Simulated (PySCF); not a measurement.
# Spin–spin coupling calculation of C3H2FN3

System: C3H2FN3, SMILES Fc1cnnnc1.
Method: PBE0/pcSseg-1 indirect spin-spin coupling, non-relativistic, gas phase (PySCF 2.14.0).

The geometry comes from this level: GFN2-xTB. It belongs to a series of runs on one base structure; here: PBE0/pcSseg-1; conv 1e-08. Figures and captions count atoms from 1; the log counts them from 0 in places.

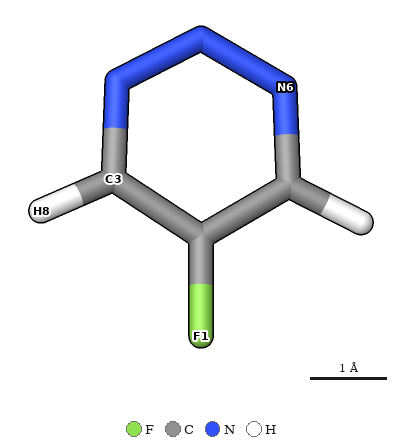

*The structure (stick view, seen at a tilt; atoms are numbered from 1 in the order of the input).*

Bond lengths as drawn: C–C 1.39 Å, C–F 1.33 Å, C–H 1.08 Å, C–N 1.32 Å and N–N 1.29 Å.

### Key numbers

```json
{"quantity": "outcome", "value": "converged"}
{"quantity": "total energy", "value": "−379.075250 hartree"}
{"quantity": "HOMO", "value": "−7.60 eV"}
{"quantity": "LUMO", "value": "−2.14 eV"}
{"quantity": "dipole moment", "value": "3.65 D"}
{"quantity": "hardware", "value": "1 CPU thread, shared host"}
{"quantity": "wall time", "value": "23 s"}
{"quantity": "peak memory", "value": "0.6 GiB"}
```

Settings noted for this run: PBE0/pcSseg-1; conv 1e-08.

### The input
```
{"job": {"kind": "j", "xc": "PBE0", "basis": "pcSseg-1", "scf": {"conv": 1e-08}}, "charge": 0, "multiplicity": 1}
F      0.313336     2.075390     0.569898
C      0.120853     0.795194     0.245708
C     -1.151128     0.239997     0.180885
N     -1.291433    -1.035791    -0.146920
N     -0.264566    -1.768858    -0.404726
N      0.940453    -1.316820    -0.360867
C      1.182036    -0.053401    -0.044405
H     -2.049583     0.803251     0.387420
H      2.213594     0.267031    -0.024933
```

The first line tells a small driver script what to run in PySCF; the rest is the geometry in Å.

Launch command:
```bash
OMP_NUM_THREADS=1 python <driver script> task.json out
```

### Log
```
final grid: 88952 points
cycle   1  E = -379.0266360521  dE =  1.469e+00  |g| = 5.207e-01  |ddm| = 3.125e+00
cycle   2  E = -378.9936577827  dE =  3.298e-02  |g| = 6.839e-01  |ddm| = 9.414e-01
cycle   3  E = -379.0725628582  dE = -7.891e-02  |g| = 1.156e-01  |ddm| = 5.559e-01
cycle   4  E = -379.0746438815  dE = -2.081e-03  |g| = 4.967e-02  |ddm| = 1.002e-01
cycle   5  E = -379.0752230690  dE = -5.792e-04  |g| = 1.124e-02  |ddm| = 5.269e-02
cycle   6  E = -379.0752458629  dE = -2.279e-05  |g| = 4.135e-03  |ddm| = 1.055e-02
cycle   7  E = -379.0752494927  dE = -3.630e-06  |g| = 8.461e-04  |ddm| = 3.462e-03
cycle   8  E = -379.0752496416  dE = -1.488e-07  |g| = 1.857e-04  |ddm| = 6.804e-04
cycle   9  E = -379.0752496466  dE = -4.997e-09  |g| = 1.145e-04  |ddm| = 2.293e-04
cycle  10  E = -379.0752496492  dE = -2.693e-09  |g| = 1.740e-05  |ddm| = 9.324e-05
converged SCF energy = -379.0752496492

Indirect spin-spin couplings (Hz)
  i      j    bonds     total        FC       PSO       DSO        SD
  0 F    1 C    1   -265.404  -243.836   -22.829     0.941     0.320
  0 F    2 C    2      6.142    21.225   -19.372    -0.110     4.400
  0 F    3 N    3     -0.913     6.155    -6.510     0.155    -0.713
  0 F    4 N    4    -32.412   -16.026    -8.300     0.154    -8.240
  0 F    5 N    3     -0.921     6.151    -6.513     0.155    -0.715
  0 F    6 C    2      6.184    21.267   -19.371    -0.110     4.398
  0 F    7 H    3     -4.038    -0.558    -2.601    -0.280    -0.600
  0 F    8 H    3     -4.012    -0.532    -2.600    -0.280    -0.600
  1 C    2 C    1     80.851    85.668    -6.690     0.339     1.535
  1 C    3 N    2      2.546     2.622    -0.631    -0.005     0.560
  1 C    4 N    3    -17.433   -15.343    -0.420    -0.003    -1.667
  1 C    5 N    2      2.541     2.617    -0.631    -0.005     0.560
  1 C    6 C    1     80.841    85.658    -6.690     0.339     1.535
  1 C    7 H    2     -2.157    -1.297    -0.678    -0.202     0.019
  1 C    8 H    2     -2.153    -1.293    -0.677    -0.202     0.019
  2 C    3 N    1     -1.067    -7.123     6.721    -0.105    -0.560
  2 C    4 N    2      2.323     1.887    -0.192     0.026     0.602
  2 C    5 N    3    -11.505    -8.971    -1.014     0.011    -1.530
  2 C    6 C    2     -2.021    -2.569     1.089     0.013    -0.553
  2 C    7 H    1    187.987   187.013    -0.469     1.046     0.396
  2 C    8 H    3      2.663     2.609     0.639    -0.524    -0.060
  3 N    4 N    1    -21.673   -15.599    -6.007     0.042    -0.109
  3 N    5 N    2      0.440     0.781    -0.043    -0.016    -0.282
  3 N    6 C    3    -11.504    -8.970    -1.014     0.011    -1.530
  3 N    7 H    2     -7.697    -9.185     1.371     0.108     0.009
  3 N    8 H    4      0.660     0.765    -0.380     0.221     0.055
  4 N    5 N    1    -21.681   -15.607    -6.006     0.042    -0.109
  4 N    6 C    2      2.332     1.896    -0.192     0.026     0.602
  4 N    7 H    3     -3.086    -3.335    -0.044     0.261     0.032
  4 N    8 H    3     -3.089    -3.337    -0.044     0.261     0.032
  5 N    6 C    1     -1.067    -7.125     6.722    -0.105    -0.560
  5 N    7 H    4      0.660     0.764    -0.380     0.221     0.055
  5 N    8 H    2     -7.700    -9.189     1.371     0.108     0.009
  6 C    7 H    3      2.667     2.612     0.639    -0.524    -0.060
  6 C    8 H    1    188.024   187.051    -0.469     1.046     0.396
  7 H    8 H    4      2.566     2.854     1.811    -2.127     0.028
```

Hardware used: one thread of Arm Neoverse V1. The machine was shared with other jobs.
